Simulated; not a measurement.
**Atomic calculation, with input and output: Lv**

System: the neutral livermorium atom in the configuration [Rn] 5f14 6d8 7s2 7p4 7d2 (high spin).
Method: scalar-relativistic Kohn-Sham, PBEsol, spin-polarised, spherical densities, finite nucleus (the in-house radial solver).

## Input file
```
Z 116
configuration [Rn] 5f14 6d8 7s2 7p4 7d2 6f0
relativity scalar-relativistic
functional pbe_sol,pbe_sol
spin polarised
nucleus finite rms 6.1226 fm
c 137.035999084
```

Energies in input and log are in hartree, lengths in bohr (the nuclear radius in fm).

Launched within a batch (the task file carries these settings):
```bash
python <driver script> task.json out
```

## Log
```
1s      1   1.0000       -7788.88682803
2s      1   1.0000       -1615.71643463
2p      1   3.0000       -1180.69975214
3s      1   1.0000        -437.58571249
3p      1   3.0000        -322.14952388
3d      1   5.0000        -257.30892895
4s      1   1.0000        -127.98368777
4p      1   3.0000         -90.69874970
4d      1   5.0000         -66.08080487
4f      1   7.0000         -43.92284928
5s      1   1.0000         -35.09016522
5p      1   3.0000         -22.54568002
5d      1   5.0000         -13.44405703
5f      1   7.0000          -5.21060128
6s      1   1.0000          -7.60667252
6p      1   3.0000          -4.03322614
6d      1   5.0000          -1.47102995
7s      1   1.0000          -1.18126399
7p      1   3.0000          -0.45147466
7d      1   2.0000          -0.04994947
6f      1   0.0000           0.00025704
1s      2   1.0000       -7788.88569760
2s      2   1.0000       -1615.71141350
2p      2   3.0000       -1180.69458257
3s      2   1.0000        -437.58272234
3p      2   3.0000        -322.14657766
3d      2   5.0000        -257.30474258
4s      2   1.0000        -127.97869574
4p      2   3.0000         -90.69419926
4d      2   5.0000         -66.07557852
4f      2   7.0000         -43.91783356
5s      2   1.0000         -35.07980339
5p      2   3.0000         -22.53624051
5d      2   5.0000         -13.43407801
5f      2   7.0000          -5.19565989
6s      2   1.0000          -7.57580465
6p      2   3.0000          -3.98340355
6d      2   3.0000          -1.40876344
7s      2   1.0000          -1.11408434
7p      2   1.0000          -0.38148314
7d      2   0.0000           0.00018451
6f      2   0.0000           0.00027128
Etot -51631.424844145775
Ekin 70683.72977506502
Encl -139637.6065130104
Eh 18041.399442828348
Exc -718.9475490287465
err 9.197141806330827e-09
it 14
```

## Orbitals

| orbital | occupation | energy (eV) | ⟨r⟩ (bohr) | outer maximum (bohr) |
| --- | --- | --- | --- | --- |
| 1s up | 1 | −211946.4 | 0.009135 | 0.00475 |
| 1s down | 1 | −211946.4 | 0.009135 | 0.00475 |
| 2s up | 1 | −43965.9 | 0.03843 | 0.0319 |
| 2s down | 1 | −43965.7 | 0.03843 | 0.0319 |
| 2p up | 3 | −32128.5 | 0.03966 | 0.0303 |
| 2p down | 3 | −32128.3 | 0.03966 | 0.0303 |
| 3s up | 1 | −11907.3 | 0.1009 | 0.0931 |
| 3s down | 1 | −11907.2 | 0.1009 | 0.0931 |
| 3p up | 3 | −8766.1 | 0.1118 | 0.103 |
| 3p down | 3 | −8766.1 | 0.1118 | 0.103 |
| 3d up | 5 | −7001.7 | 0.1037 | 0.0857 |
| 3d down | 5 | −7001.6 | 0.1037 | 0.0857 |
| 4s up | 1 | −3482.6 | 0.2151 | 0.207 |
| 4s down | 1 | −3482.5 | 0.2151 | 0.207 |
| 4p up | 3 | −2468.0 | 0.2447 | 0.235 |
| 4p down | 3 | −2467.9 | 0.2447 | 0.235 |
| 4d up | 5 | −1798.2 | 0.2531 | 0.238 |
| 4d down | 5 | −1798.0 | 0.2531 | 0.238 |
| 4f up | 7 | −1195.2 | 0.2393 | 0.200 |
| 4f down | 7 | −1195.1 | 0.2392 | 0.200 |
| 5s up | 1 | −954.852 | 0.4215 | 0.410 |
| 5s down | 1 | −954.570 | 0.4215 | 0.410 |
| 5p up | 3 | −613.499 | 0.4927 | 0.475 |
| 5p down | 3 | −613.242 | 0.4927 | 0.475 |
| 5d up | 5 | −365.831 | 0.5529 | 0.521 |
| 5d down | 5 | −365.560 | 0.5528 | 0.521 |
| 6s up | 1 | −206.988 | 0.8398 | 0.800 |
| 6s down | 1 | −206.148 | 0.8384 | 0.799 |
| 5f up | 7 | −141.788 | 0.6394 | 0.566 |
| 5f down | 7 | −141.381 | 0.6385 | 0.566 |
| 6p up | 3 | −109.750 | 1.042 | 0.971 |
| 6p down | 3 | −108.394 | 1.040 | 0.970 |
| 6d up | 5 | −40.029 | 1.356 | 1.20 |
| 6d down | 3 | −38.334 | 1.352 | 1.20 |
| 7s up | 1 | −32.144 | 1.851 | 1.69 |
| 7s down | 1 | −30.316 | 1.846 | 1.68 |
| 7p up | 3 | −12.285 | 2.591 | 2.27 |
| 7p down | 1 | −10.381 | 2.606 | 2.27 |
| 7d up | 2 | −1.359 | 5.163 | 3.98 |

## Slater integrals of the outer shells (hartree)

```csv
integral,value
"F0(7d,7d)",0.1760
"F2(7d,7d)",0.0907
"F4(7d,7d)",0.0592
"F0(7d,7p)",0.2191
"F2(7d,7p)",0.0848
"G1(7d,7p)",0.0725
"G3(7d,7p)",0.0459
"F0(7d,7s)",0.2271
"G2(7d,7s)",0.0155
"F0(7d,6d)",0.2315
"F2(7d,6d)",0.0397
"F4(7d,6d)",0.0151
"G0(7d,6d)",0.0060
"G2(7d,6d)",0.0081
```

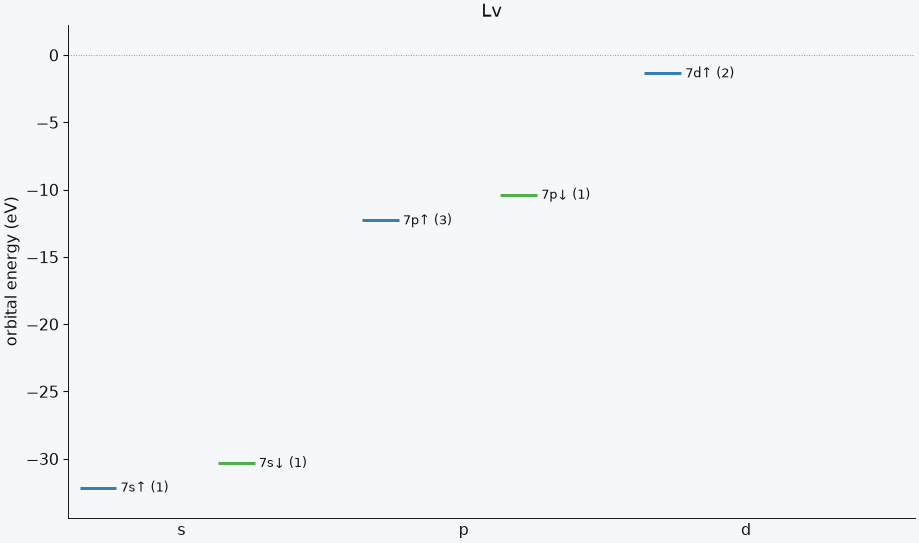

Fig. 1: The outer levels are drawn by angular momentum (occupations in brackets, up spins at the left of each column and down spins at the right). The highest occupied level is 7d up at −1.36 eV. From the top down the occupied levels run 7d up (−1.36 eV), 7p down (−10.4 eV), 7p up (−12.3 eV), 7s down (−30.3 eV), 7s up (−32.1 eV). The largest exchange splitting (down less up) among the shells drawn in both spins is that of 7p, 1.90 eV. The open 6d shell lies under a filled one.

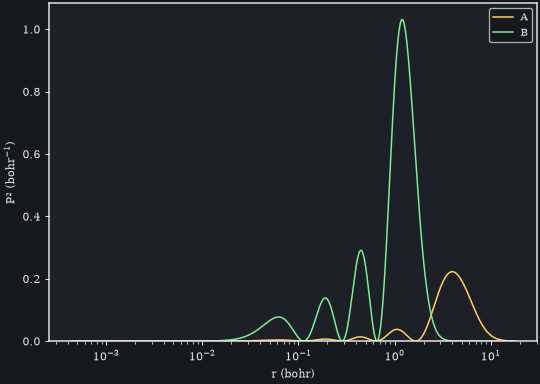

Fig. 2: The radial probability densities P² of 6d up and 7d up. A is 7d up; B is 6d up. 6d up: outer maximum at 1.20 bohr, ⟨r⟩ = 1.36 bohr, 3 nodes, eigenvalue −40.0 eV; 7d up: outer maximum at 3.98 bohr, ⟨r⟩ = 5.16 bohr, 4 nodes, eigenvalue −1.36 eV.

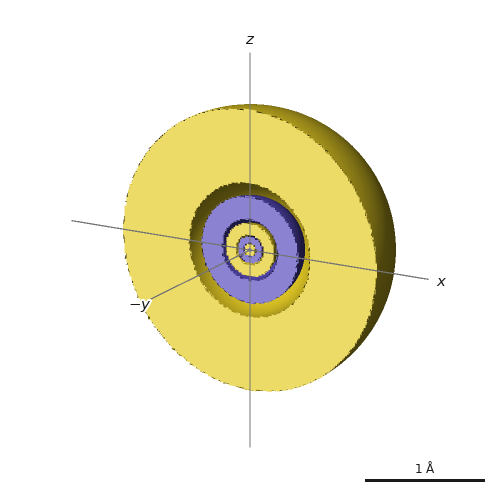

Fig. 3: One occupied orbital of down spin is shown. The surface of constant |ψ| that holds about 80 % of the electron is drawn, yellow where ψ is positive and blue where it is negative, with the half in front of the xz plane cut away and the cut face painted. The radial function comes from the spherical calculation and is multiplied by a real spherical harmonic; the overall sign is chosen so that the largest lobe of P(r) is positive; at the scalar-relativistic level it is the large component. It is 7s of down spin. It has no angular node and 6 radial nodes, at r = 0.00920, 0.0414, 0.109, 0.234, 0.470 and 0.978 bohr; only the outer 3 can be made out at this scale. The outermost maximum of P² lies at 1.68 bohr, ⟨r⟩ = 1.85 bohr, 90 % of the charge lies within 2.62 bohr, and the eigenvalue is −30.3 eV, with 1 electron in the shell for this spin.

## Summary

```
                       quantity                      value
                        outcome                  converged
                   total energy        −51631.4248 hartree
                 kinetic energy         70683.7298 hartree
        electron–nucleus energy       −139637.6065 hartree
                 Hartree energy         18041.3994 hartree
    exchange–correlation energy        −718.947549 hartree
radius at density 0.001 e/bohr³                  5.49 bohr
                 SCF iterations                         14
                       hardware  1 CPU thread, shared host
```

The run behind this needed 0.38 s of wall time on one thread (processor not recorded).
